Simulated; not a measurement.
# CH3AgNNa: what the fields show

```xyz
7

C    -2.0208   -1.3944    2.4194
Ag   -1.0077   -0.4367    0.7932
N    -1.9046   -2.6640    2.6564
Na   -0.5116   -3.0851    0.9543
H    -0.0928   -0.0499   -0.5289
H    -2.4464   -2.9857    3.4677
H    -2.6833   -0.8329    3.1181
```

Geometry: PBE0-D3(BJ)/def2-SVP; core potentials replace the inner electrons of Ag.

Theory: isolated molecule in a Gaussian basis; Kohn-Sham density functional theory, functional PBE0.

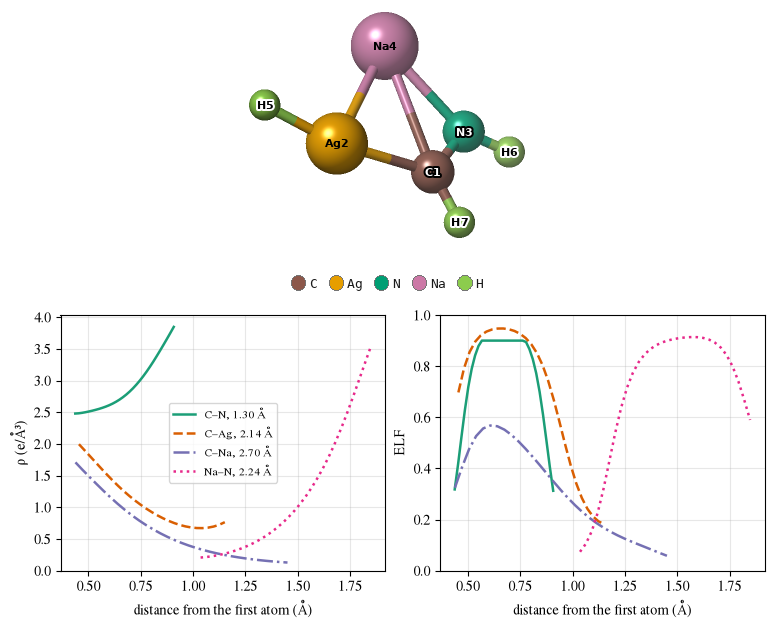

Figure 1. Electron density and ELF along straight lines between neighbouring atoms. The curves leave out the atomic cores. The structure is drawn too.

What can be read from the curves?

C–N (1.30 Å): ρ at the midpoint is about 2.7 e/Å³; the ELF peaks at about 0.90 between the atoms: a covalent bond.
C–Ag (2.14 Å): ρ is about 0.68 e/Å³ halfway; the ELF peaks at about 0.95 in the valence shell of C, 0.7 Å from its nucleus, and is about 0.25 at the midpoint.
C–Na (2.70 Å): ρ is about 0.15 e/Å³ halfway; the ELF is about 0.10 at the midpoint.
Na–N (2.24 Å): ρ is about 0.24 e/Å³ halfway; the ELF peaks at about 0.90 in the valence shell of N, 0.7 Å from its nucleus, and is about 0.25 at the midpoint; a closed-shell, largely ionic contact.

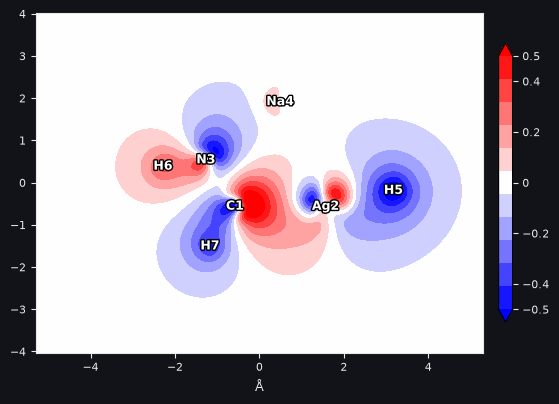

Figure 2. One frontier orbital on the molecular plane (values in Å⁻³ᐟ²; the overall sign is arbitrary).

Which orbital is it: HOMO or LUMO?

The HOMO, at −5.70 eV. It lies mainly on C1 (about 25 %), H5 (about 25 %), Ag2 (about 20 %), N3 (about 10 %) and H7 (about 5 %); it is symmetric in the molecular plane (an in-plane orbital: σ, lone-pair or in-plane π type).

The run behind this (7 atoms in its input) needed 6 s (wall time) on 2 threads of Arm Neoverse V1. Command: `dft run input.yaml --threads 2 --pin off --max-ram 4350MiB --events-out events.jsonl --progress --plain --runs-dir runs`. The host was shared, so the time is rough. The program was a development build.
